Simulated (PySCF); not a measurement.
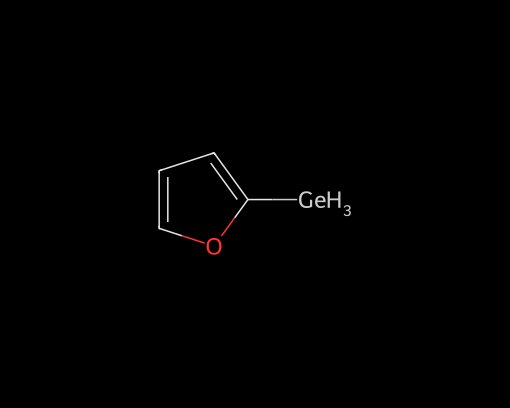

The drawing above gives the connectivity. Computed geometry: PBE0-D3(BJ)/def2-SVP optimisation. No frequency run is at hand to confirm it as a minimum.

What does the molecule look like in three dimensions?

It has 12 atoms: 4 carbon, 6 hydrogen, 1 germanium and 1 oxygen (C4H6GeO). Its SMILES string is `[GeH3][c]1ccco1`. The point group is Cs. Coordination: 1 Ge tetrahedral; 4 C trigonal planar; 1 O bent.

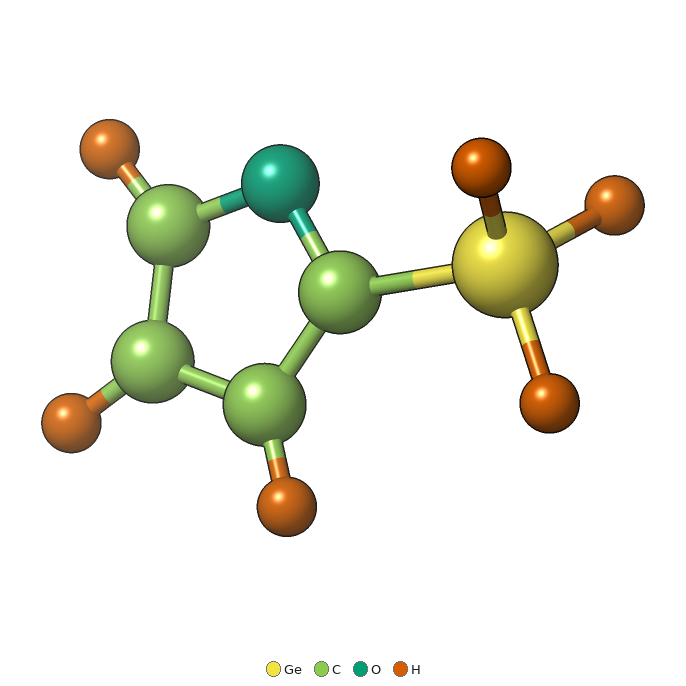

Time and hardware: the PBE0-D3(BJ)/def2-SVP geometry optimisation behind this (12 atoms in its input) needed 1.7 min on one thread (processor not recorded).
